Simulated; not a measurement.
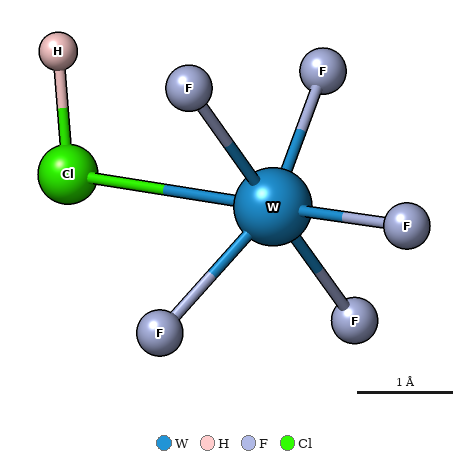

*The starting structure (ball-and-stick view, seen at a tilt). Sticks mark near contacts.*

Bond lengths as drawn: Cl–H 1.30 Å, Cl–W 2.80 Å and F–W 1.86 to 1.92 Å.

Molecular dynamics, with input and output: WHClF5 (part 1 of 3)

The run: molecular dynamics of WHClF5, multiplicity 2. Method and program: UKS PBE/def2-SVP.

It belongs to a series of runs on one base structure; here: dynamics from the highest image of the converged band.

Input:
```yaml
crystal:
  periodic: [false, false, false]
  atoms:
    - { symbol: W, position_ang: [0.05974, -0.127134, -0.140207] }
    - { symbol: H, position_ang: [-0.573989, 0.811587, 2.877523] }
    - { symbol: F, position_ang: [1.893147, 0.040035, 0.091179] }
    - { symbol: F, position_ang: [-0.133605, 1.77782, -0.053449] }
    - { symbol: F, position_ang: [-1.681428, -0.293299, 0.498854] }
    - { symbol: F, position_ang: [0.2076, -2.032144, -0.159332] }
    - { symbol: F, position_ang: [-0.140791, -0.118506, -1.99487] }
    - { symbol: Cl, position_ang: [0.369325, -0.058359, 2.640303] }
magnetization:
  spin_polarized: true
  initial_magnetization: 1
basis:
  gaussian: { orbitals: def2-SVP }
hamiltonian:
  xc: pbe
md:
  timestep: 0.5
  n_steps: 200
  ensemble: nve
  temperature: 300.0
  initial_velocities: maxwell_boltzmann
  seed: 10344
```

Run on 4 threads of AMD EPYC (Zen 5), 32 GiB of memory available, shared host.

Run as:
```bash
dft run input.yaml --threads 4 --pin off --max-ram 5120MiB --backend cpu --events-out ev --progress --plain --runs-dir out
```

What the program printed:
```
Engine: dft, x86_64-unknown-linux-gnu
Functional definition: PBE
  parameter kappa = 0.804
  parameter beta = 0.06672455060314922
  exchange = pbe_x(kappa = kappa, mu = beta*pi^2/3)
  correlation = pbe_c(beta = beta)
1300 factors; their error is unknown
mean field evaluation 1: about -27915.0356 eV, gradient 5.3e1 eV
mean field evaluation 2: about -27762.1664 eV, gradient 2.1e2 eV
mean field evaluation 4: about -27923.2935 eV, gradient 1.8e1 eV
mean field evaluation 8: about -27924.3660 eV, gradient 1.8e-1 eV
mean field evaluation 16: about -27924.2785 eV, gradient 1.4e-3 eV
mean field evaluation 32: about -27924.1565 eV, gradient 9.4e-1 eV
mean field -27924.27854680 eV, -1026.1983088390 hartree, gradient 8.9e-6 eV, S^2 0.752289; 6 other end points of the search recorded, 0 dependent functions left out
the calculation of the forces begins
reference -27924.27861667 eV, -1026.1983114069 hartree; 39, 38 occupied and 86, 87 virtual orbitals, 1300 factors
md step     0: t =     0.00 fs  T =   300.0 K  F+E_penalty+E_count = -27924.27854680 eV  E_kin = 0.232668 eV  conserved = -27924.04587880 eV  (115 SCF iters)
these checks for a lower state are left out or cut short: starts, cluster_reference, orbital_swaps, neighbouring_geometries, increment
1300 factors; their error is unknown
mean field -27924.27829445 eV, -1026.1982995652 hartree, gradient 8.4e-6 eV, S^2 0.752285; 0 other end points of the search recorded, 0 dependent functions left out
the calculation of the forces begins
reference -27924.27836431 eV, -1026.1983021326 hartree; 39, 38 occupied and 86, 87 virtual orbitals, 1300 factors
md step     1: t =     0.50 fs  T =   299.7 K  F+E_penalty+E_count = -27924.27829445 eV  E_kin = 0.232417 eV  conserved = -27924.04587724 eV  (42 SCF iters)
[... from here on the SCF iterations and repeated set-up lines of each step are left out, up to the last step ...]
md step     2: t =     1.00 fs  T =   298.7 K  F+E_penalty+E_count = -27924.27755187 eV  E_kin = 0.231680 eV  conserved = -27924.04587219 eV  (42 SCF iters)
md step     3: t =     1.50 fs  T =   297.2 K  F+E_penalty+E_count = -27924.27639980 eV  E_kin = 0.230535 eV  conserved = -27924.04586503 eV  (42 SCF iters)
md step     4: t =     2.00 fs  T =   295.4 K  F+E_penalty+E_count = -27924.27495219 eV  E_kin = 0.229095 eV  conserved = -27924.04585757 eV  (42 SCF iters)
md step     5: t =     2.50 fs  T =   293.3 K  F+E_penalty+E_count = -27924.27332813 eV  E_kin = 0.227477 eV  conserved = -27924.04585147 eV  (43 SCF iters)
md step     6: t =     3.00 fs  T =   291.1 K  F+E_penalty+E_count = -27924.27162461 eV  E_kin = 0.225777 eV  conserved = -27924.04584804 eV  (43 SCF iters)
md step     7: t =     3.50 fs  T =   288.9 K  F+E_penalty+E_count = -27924.26989617 eV  E_kin = 0.224048 eV  conserved = -27924.04584782 eV  (44 SCF iters)
md step     8: t =     4.00 fs  T =   286.6 K  F+E_penalty+E_count = -27924.26814617 eV  E_kin = 0.222296 eV  conserved = -27924.04585053 eV  (43 SCF iters)
md step     9: t =     4.50 fs  T =   284.3 K  F+E_penalty+E_count = -27924.26633133 eV  E_kin = 0.220476 eV  conserved = -27924.04585511 eV  (44 SCF iters)
md step    10: t =     5.00 fs  T =   281.8 K  F+E_penalty+E_count = -27924.26437860 eV  E_kin = 0.218519 eV  conserved = -27924.04585995 eV  (43 SCF iters)
md step    11: t =     5.50 fs  T =   279.0 K  F+E_penalty+E_count = -27924.26221066 eV  E_kin = 0.216347 eV  conserved = -27924.04586329 eV  (44 SCF iters)
md step    12: t =     6.00 fs  T =   275.8 K  F+E_penalty+E_count = -27924.25977396 eV  E_kin = 0.213910 eV  conserved = -27924.04586363 eV  (44 SCF iters)
md step    13: t =     6.50 fs  T =   272.3 K  F+E_penalty+E_count = -27924.25706223 eV  E_kin = 0.211202 eV  conserved = -27924.04586016 eV  (44 SCF iters)
md step    14: t =     7.00 fs  T =   268.5 K  F+E_penalty+E_count = -27924.25412839 eV  E_kin = 0.208275 eV  conserved = -27924.04585325 eV  (44 SCF iters)
md step    15: t =     7.50 fs  T =   264.6 K  F+E_penalty+E_count = -27924.25107984 eV  E_kin = 0.205236 eV  conserved = -27924.04584419 eV  (45 SCF iters)
md step    16: t =     8.00 fs  T =   260.7 K  F+E_penalty+E_count = -27924.24805771 eV  E_kin = 0.202223 eV  conserved = -27924.04583511 eV  (45 SCF iters)
md step    17: t =     8.50 fs  T =   257.1 K  F+E_penalty+E_count = -27924.24520414 eV  E_kin = 0.199376 eV  conserved = -27924.04582813 eV  (45 SCF iters)
md step    18: t =     9.00 fs  T =   253.8 K  F+E_penalty+E_count = -27924.24262808 eV  E_kin = 0.196803 eV  conserved = -27924.04582493 eV  (44 SCF iters)
md step    19: t =     9.50 fs  T =   250.9 K  F+E_penalty+E_count = -27924.24037960 eV  E_kin = 0.194554 eV  conserved = -27924.04582599 eV  (45 SCF iters)
md step    20: t =    10.00 fs  T =   248.4 K  F+E_penalty+E_count = -27924.23844212 eV  E_kin = 0.192611 eV  conserved = -27924.04583062 eV  (44 SCF iters)
md step    21: t =    10.50 fs  T =   246.2 K  F+E_penalty+E_count = -27924.23674424 eV  E_kin = 0.190907 eV  conserved = -27924.04583696 eV  (45 SCF iters)
md step    22: t =    11.00 fs  T =   244.1 K  F+E_penalty+E_count = -27924.23518794 eV  E_kin = 0.189345 eV  conserved = -27924.04584282 eV  (44 SCF iters)
md step    23: t =    11.50 fs  T =   242.2 K  F+E_penalty+E_count = -27924.23368298 eV  E_kin = 0.187836 eV  conserved = -27924.04584648 eV  (45 SCF iters)
md step    24: t =    12.00 fs  T =   240.3 K  F+E_penalty+E_count = -27924.23217582 eV  E_kin = 0.186329 eV  conserved = -27924.04584653 eV  (45 SCF iters)
md step    25: t =    12.50 fs  T =   238.3 K  F+E_penalty+E_count = -27924.23066711 eV  E_kin = 0.184824 eV  conserved = -27924.04584320 eV  (46 SCF iters)
md step    26: t =    13.00 fs  T =   236.4 K  F+E_penalty+E_count = -27924.22921041 eV  E_kin = 0.183373 eV  conserved = -27924.04583752 eV  (45 SCF iters)
md step    27: t =    13.50 fs  T =   234.8 K  F+E_penalty+E_count = -27924.22789629 eV  E_kin = 0.182065 eV  conserved = -27924.04583114 eV  (45 SCF iters)
md step    28: t =    14.00 fs  T =   233.4 K  F+E_penalty+E_count = -27924.22682632 eV  E_kin = 0.181000 eV  conserved = -27924.04582586 eV  (45 SCF iters)
md step    29: t =    14.50 fs  T =   232.4 K  F+E_penalty+E_count = -27924.22608436 eV  E_kin = 0.180261 eV  conserved = -27924.04582315 eV  (45 SCF iters)
md step    30: t =    15.00 fs  T =   231.9 K  F+E_penalty+E_count = -27924.22571269 eV  E_kin = 0.179889 eV  conserved = -27924.04582402 eV  (45 SCF iters)
md step    31: t =    15.50 fs  T =   231.9 K  F+E_penalty+E_count = -27924.22569750 eV  E_kin = 0.179869 eV  conserved = -27924.04582851 eV  (46 SCF iters)
md step    32: t =    16.00 fs  T =   232.3 K  F+E_penalty+E_count = -27924.22596826 eV  E_kin = 0.180133 eV  conserved = -27924.04583573 eV  (45 SCF iters)
md step    33: t =    16.50 fs  T =   232.8 K  F+E_penalty+E_count = -27924.22641054 eV  E_kin = 0.180566 eV  conserved = -27924.04584424 eV  (45 SCF iters)
md step    34: t =    17.00 fs  T =   233.4 K  F+E_penalty+E_count = -27924.22688938 eV  E_kin = 0.181037 eV  conserved = -27924.04585222 eV  (45 SCF iters)
md step    35: t =    17.50 fs  T =   233.9 K  F+E_penalty+E_count = -27924.22727857 eV  E_kin = 0.181421 eV  conserved = -27924.04585784 eV  (45 SCF iters)
md step    36: t =    18.00 fs  T =   234.2 K  F+E_penalty+E_count = -27924.22748864 eV  E_kin = 0.181629 eV  conserved = -27924.04585992 eV  (45 SCF iters)
md step    37: t =    18.50 fs  T =   234.2 K  F+E_penalty+E_count = -27924.22748579 eV  E_kin = 0.181628 eV  conserved = -27924.04585821 eV  (44 SCF iters)
md step    38: t =    19.00 fs  T =   234.0 K  F+E_penalty+E_count = -27924.22729582 eV  E_kin = 0.181442 eV  conserved = -27924.04585353 eV  (44 SCF iters)
md step    39: t =    19.50 fs  T =   233.6 K  F+E_penalty+E_count = -27924.22699077 eV  E_kin = 0.181143 eV  conserved = -27924.04584769 eV  (45 SCF iters)
md step    40: t =    20.00 fs  T =   233.1 K  F+E_penalty+E_count = -27924.22666084 eV  E_kin = 0.180818 eV  conserved = -27924.04584290 eV  (44 SCF iters)
md step    41: t =    20.50 fs  T =   232.8 K  F+E_penalty+E_count = -27924.22637983 eV  E_kin = 0.180539 eV  conserved = -27924.04584112 eV  (44 SCF iters)
md step    42: t =    21.00 fs  T =   232.5 K  F+E_penalty+E_count = -27924.22617486 eV  E_kin = 0.180332 eV  conserved = -27924.04584321 eV  (44 SCF iters)
md step    43: t =    21.50 fs  T =   232.3 K  F+E_penalty+E_count = -27924.22601148 eV  E_kin = 0.180162 eV  conserved = -27924.04584911 eV  (44 SCF iters)
md step    44: t =    22.00 fs  T =   232.0 K  F+E_penalty+E_count = -27924.22579768 eV  E_kin = 0.179940 eV  conserved = -27924.04585720 eV  (44 SCF iters)
md step    45: t =    22.50 fs  T =   231.5 K  F+E_penalty+E_count = -27924.22540784 eV  E_kin = 0.179543 eV  conserved = -27924.04586523 eV  (45 SCF iters)
md step    46: t =    23.00 fs  T =   230.6 K  F+E_penalty+E_count = -27924.22471686 eV  E_kin = 0.178846 eV  conserved = -27924.04587110 eV  (45 SCF iters)
md step    47: t =    23.50 fs  T =   229.2 K  F+E_penalty+E_count = -27924.22363375 eV  E_kin = 0.177760 eV  conserved = -27924.04587332 eV  (45 SCF iters)
md step    48: t =    24.00 fs  T =   227.3 K  F+E_penalty+E_count = -27924.22212496 eV  E_kin = 0.176253 eV  conserved = -27924.04587147 eV  (45 SCF iters)
md step    49: t =    24.50 fs  T =   224.8 K  F+E_penalty+E_count = -27924.22022084 eV  E_kin = 0.174355 eV  conserved = -27924.04586612 eV  (45 SCF iters)
md step    50: t =    25.00 fs  T =   222.0 K  F+E_penalty+E_count = -27924.21800565 eV  E_kin = 0.172147 eV  conserved = -27924.04585911 eV  (113 SCF iters)
md step    51: t =    25.50 fs  T =   218.9 K  F+E_penalty+E_count = -27924.21559290 eV  E_kin = 0.169741 eV  conserved = -27924.04585189 eV  (44 SCF iters)
md step    52: t =    26.00 fs  T =   215.7 K  F+E_penalty+E_count = -27924.21309742 eV  E_kin = 0.167251 eV  conserved = -27924.04584639 eV  (43 SCF iters)
md step    53: t =    26.50 fs  T =   212.4 K  F+E_penalty+E_count = -27924.21060693 eV  E_kin = 0.164763 eV  conserved = -27924.04584379 eV  (43 SCF iters)
md step    54: t =    27.00 fs  T =   209.3 K  F+E_penalty+E_count = -27924.20816295 eV  E_kin = 0.162318 eV  conserved = -27924.04584453 eV  (43 SCF iters)
md step    55: t =    27.50 fs  T =   206.2 K  F+E_penalty+E_count = -27924.20575392 eV  E_kin = 0.159906 eV  conserved = -27924.04584816 eV  (43 SCF iters)
md step    56: t =    28.00 fs  T =   203.0 K  F+E_penalty+E_count = -27924.20332230 eV  E_kin = 0.157469 eV  conserved = -27924.04585346 eV  (43 SCF iters)
md step    57: t =    28.50 fs  T =   199.8 K  F+E_penalty+E_count = -27924.20078435 eV  E_kin = 0.154925 eV  conserved = -27924.04585908 eV  (43 SCF iters)
md step    58: t =    29.00 fs  T =   196.2 K  F+E_penalty+E_count = -27924.19805611 eV  E_kin = 0.152194 eV  conserved = -27924.04586243 eV  (44 SCF iters)
md step    59: t =    29.50 fs  T =   192.4 K  F+E_penalty+E_count = -27924.19508452 eV  E_kin = 0.149222 eV  conserved = -27924.04586245 eV  (43 SCF iters)
md step    60: t =    30.00 fs  T =   188.3 K  F+E_penalty+E_count = -27924.19186884 eV  E_kin = 0.146010 eV  conserved = -27924.04585895 eV  (43 SCF iters)
md step    61: t =    30.50 fs  T =   183.9 K  F+E_penalty+E_count = -27924.18846869 eV  E_kin = 0.142617 eV  conserved = -27924.04585163 eV  (43 SCF iters)
md step    62: t =    31.00 fs  T =   179.4 K  F+E_penalty+E_count = -27924.18499848 eV  E_kin = 0.139156 eV  conserved = -27924.04584247 eV  (42 SCF iters)
md step    63: t =    31.50 fs  T =   175.1 K  F+E_penalty+E_count = -27924.18160117 eV  E_kin = 0.135768 eV  conserved = -27924.04583364 eV  (42 SCF iters)
md step    64: t =    32.00 fs  T =   171.0 K  F+E_penalty+E_count = -27924.17841426 eV  E_kin = 0.132587 eV  conserved = -27924.04582739 eV  (43 SCF iters)
md step    65: t =    32.50 fs  T =   167.2 K  F+E_penalty+E_count = -27924.17553549 eV  E_kin = 0.129710 eV  conserved = -27924.04582515 eV  (42 SCF iters)
md step    66: t =    33.00 fs  T =   164.0 K  F+E_penalty+E_count = -27924.17300037 eV  E_kin = 0.127173 eV  conserved = -27924.04582715 eV  (42 SCF iters)
md step    67: t =    33.50 fs  T =   161.1 K  F+E_penalty+E_count = -27924.17077879 eV  E_kin = 0.124947 eV  conserved = -27924.04583229 eV  (43 SCF iters)
md step    68: t =    34.00 fs  T =   158.5 K  F+E_penalty+E_count = -27924.16879210 eV  E_kin = 0.122954 eV  conserved = -27924.04583852 eV  (42 SCF iters)
md step    69: t =    34.50 fs  T =   156.1 K  F+E_penalty+E_count = -27924.16694450 eV  E_kin = 0.121101 eV  conserved = -27924.04584363 eV  (42 SCF iters)
md step    70: t =    35.00 fs  T =   153.8 K  F+E_penalty+E_count = -27924.16515806 eV  E_kin = 0.119312 eV  conserved = -27924.04584582 eV  (42 SCF iters)
md step    71: t =    35.50 fs  T =   151.6 K  F+E_penalty+E_count = -27924.16340054 eV  E_kin = 0.117556 eV  conserved = -27924.04584430 eV  (42 SCF iters)
md step    72: t =    36.00 fs  T =   149.4 K  F+E_penalty+E_count = -27924.16169791 eV  E_kin = 0.115859 eV  conserved = -27924.04583940 eV  (42 SCF iters)
md step    73: t =    36.50 fs  T =   147.4 K  F+E_penalty+E_count = -27924.16012912 eV  E_kin = 0.114297 eV  conserved = -27924.04583240 eV  (42 SCF iters)
md step    74: t =    37.00 fs  T =   145.7 K  F+E_penalty+E_count = -27924.15880613 eV  E_kin = 0.112981 eV  conserved = -27924.04582512 eV  (42 SCF iters)
md step    75: t =    37.50 fs  T =   144.4 K  F+E_penalty+E_count = -27924.15784527 eV  E_kin = 0.112026 eV  conserved = -27924.04581941 eV  (42 SCF iters)
md step    76: t =    38.00 fs  T =   143.8 K  F+E_penalty+E_count = -27924.15733795 eV  E_kin = 0.111521 eV  conserved = -27924.04581667 eV  (41 SCF iters)
md step    77: t =    38.50 fs  T =   143.8 K  F+E_penalty+E_count = -27924.15732789 eV  E_kin = 0.111510 eV  conserved = -27924.04581763 eV  (42 SCF iters)
md step    78: t =    39.00 fs  T =   144.4 K  F+E_penalty+E_count = -27924.15779979 eV  E_kin = 0.111978 eV  conserved = -27924.04582211 eV  (42 SCF iters)
md step    79: t =    39.50 fs  T =   145.5 K  F+E_penalty+E_count = -27924.15868215 eV  E_kin = 0.112853 eV  conserved = -27924.04582906 eV  (42 SCF iters)
md step    80: t =    40.00 fs  T =   147.0 K  F+E_penalty+E_count = -27924.15986365 eV  E_kin = 0.114027 eV  conserved = -27924.04583693 eV  (42 SCF iters)
md step    81: t =    40.50 fs  T =   148.8 K  F+E_penalty+E_count = -27924.16121904 eV  E_kin = 0.115375 eV  conserved = -27924.04584372 eV  (42 SCF iters)
md step    82: t =    41.00 fs  T =   150.6 K  F+E_penalty+E_count = -27924.16263959 eV  E_kin = 0.116792 eV  conserved = -27924.04584779 eV  (42 SCF iters)
md step    83: t =    41.50 fs  T =   152.4 K  F+E_penalty+E_count = -27924.16405922 eV  E_kin = 0.118211 eV  conserved = -27924.04584818 eV  (42 SCF iters)
md step    84: t =    42.00 fs  T =   154.2 K  F+E_penalty+E_count = -27924.16546953 eV  E_kin = 0.119625 eV  conserved = -27924.04584499 eV  (42 SCF iters)
md step    85: t =    42.50 fs  T =   156.1 K  F+E_penalty+E_count = -27924.16691824 eV  E_kin = 0.121079 eV  conserved = -27924.04583943 eV  (40 SCF iters)
md step    86: t =    43.00 fs  T =   158.2 K  F+E_penalty+E_count = -27924.16848996 eV  E_kin = 0.122656 eV  conserved = -27924.04583357 eV  (42 SCF iters)
md step    87: t =    43.50 fs  T =   160.5 K  F+E_penalty+E_count = -27924.17027434 eV  E_kin = 0.124445 eV  conserved = -27924.04582966 eV  (42 SCF iters)
md step    88: t =    44.00 fs  T =   163.1 K  F+E_penalty+E_count = -27924.17233082 eV  E_kin = 0.126501 eV  conserved = -27924.04582946 eV  (42 SCF iters)
md step    89: t =    44.50 fs  T =   166.1 K  F+E_penalty+E_count = -27924.17466174 eV  E_kin = 0.128828 eV  conserved = -27924.04583353 eV  (41 SCF iters)
md step    90: t =    45.00 fs  T =   169.4 K  F+E_penalty+E_count = -27924.17720322 eV  E_kin = 0.131362 eV  conserved = -27924.04584115 eV  (42 SCF iters)
md step    91: t =    45.50 fs  T =   172.8 K  F+E_penalty+E_count = -27924.17983684 eV  E_kin = 0.133986 eV  conserved = -27924.04585045 eV  (42 SCF iters)
md step    92: t =    46.00 fs  T =   176.1 K  F+E_penalty+E_count = -27924.18241843 eV  E_kin = 0.136559 eV  conserved = -27924.04585909 eV  (42 SCF iters)
md step    93: t =    46.50 fs  T =   179.2 K  F+E_penalty+E_count = -27924.18481389 eV  E_kin = 0.138949 eV  conserved = -27924.04586464 eV  (42 SCF iters)
md step    94: t =    47.00 fs  T =   181.9 K  F+E_penalty+E_count = -27924.18693224 eV  E_kin = 0.141066 eV  conserved = -27924.04586641 eV  (41 SCF iters)
md step    95: t =    47.50 fs  T =   184.2 K  F+E_penalty+E_count = -27924.18874297 eV  E_kin = 0.142878 eV  conserved = -27924.04586459 eV  (42 SCF iters)
md step    96: t =    48.00 fs  T =   186.2 K  F+E_penalty+E_count = -27924.19027627 eV  E_kin = 0.144416 eV  conserved = -27924.04585989 eV  (42 SCF iters)
md step    97: t =    48.50 fs  T =   187.9 K  F+E_penalty+E_count = -27924.19160797 eV  E_kin = 0.145754 eV  conserved = -27924.04585404 eV  (42 SCF iters)
md step    98: t =    49.00 fs  T =   189.5 K  F+E_penalty+E_count = -27924.19283243 eV  E_kin = 0.146984 eV  conserved = -27924.04584886 eV  (41 SCF iters)
md step    99: t =    49.50 fs  T =   191.1 K  F+E_penalty+E_count = -27924.19403270 eV  E_kin = 0.148187 eV  conserved = -27924.04584598 eV  (41 SCF iters)
md step   100: t =    50.00 fs  T =   192.6 K  F+E_penalty+E_count = -27924.19525497 eV  E_kin = 0.149409 eV  conserved = -27924.04584635 eV  (41 SCF iters)
md step   101: t =    50.50 fs  T =   194.2 K  F+E_penalty+E_count = -27924.19649350 eV  E_kin = 0.150643 eV  conserved = -27924.04585006 eV  (40 SCF iters)
md step   102: t =    51.00 fs  T =   195.8 K  F+E_penalty+E_count = -27924.19768921 eV  E_kin = 0.151833 eV  conserved = -27924.04585629 eV  (42 SCF iters)
md step   103: t =    51.50 fs  T =   197.1 K  F+E_penalty+E_count = -27924.19874228 eV  E_kin = 0.152879 eV  conserved = -27924.04586342 eV  (42 SCF iters)
md step   104: t =    52.00 fs  T =   198.1 K  F+E_penalty+E_count = -27924.19953667 eV  E_kin = 0.153667 eV  conserved = -27924.04586984 eV  (109 SCF iters)
md step   105: t =    52.50 fs  T =   198.7 K  F+E_penalty+E_count = -27924.19996915 eV  E_kin = 0.154096 eV  conserved = -27924.04587361 eV  (42 SCF iters)
md step   106: t =    53.00 fs  T =   198.7 K  F+E_penalty+E_count = -27924.19997806 eV  E_kin = 0.154105 eV  conserved = -27924.04587355 eV  (41 SCF iters)
```

The PBE/def2-SVP dynamics run behind this (8 atoms in its input) took 4.3 min (wall time) on 4 threads of AMD EPYC 9R45 (Zen 5). The machine was shared, so the time is rough. The program was a development build.
